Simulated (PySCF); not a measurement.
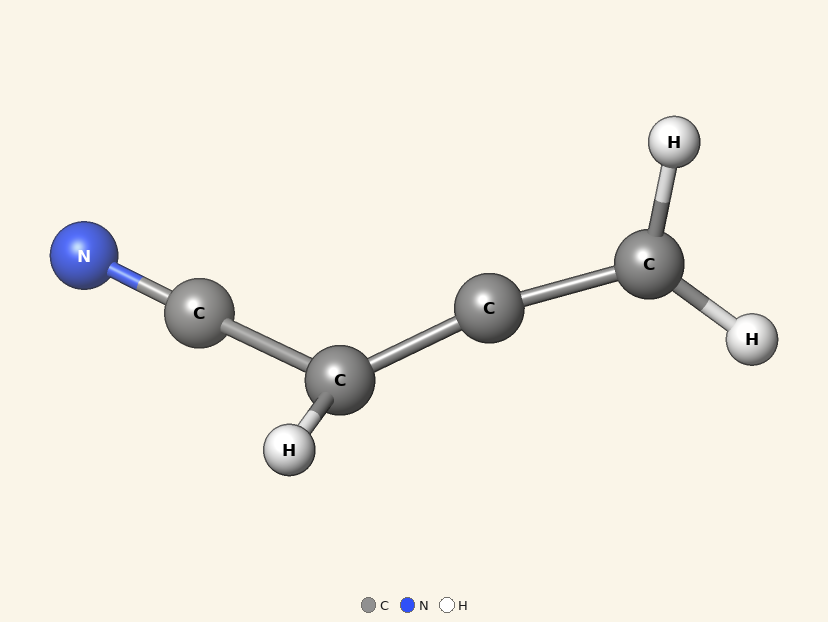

Geometry: a frame of a GFN2-xTB molecular-dynamics simulation, not a minimum. Level of theory: PBE0/pcSseg-1, gas phase (PySCF 2.14.0).

Predict the main results.

The species is C₄H₃N (`C=C=CC#N`).
- dipole moment: 4.53 D
- HOMO energy (Kohn–Sham orbital): −8.19 eV
- LUMO energy (Kohn–Sham orbital): −1.67 eV
- HOMO–LUMO gap: 6.52 eV

The PBE0/pcSseg-1 NMR shielding run behind this (8 atoms in its input) took 13 s of wall time on one thread (processor not recorded).
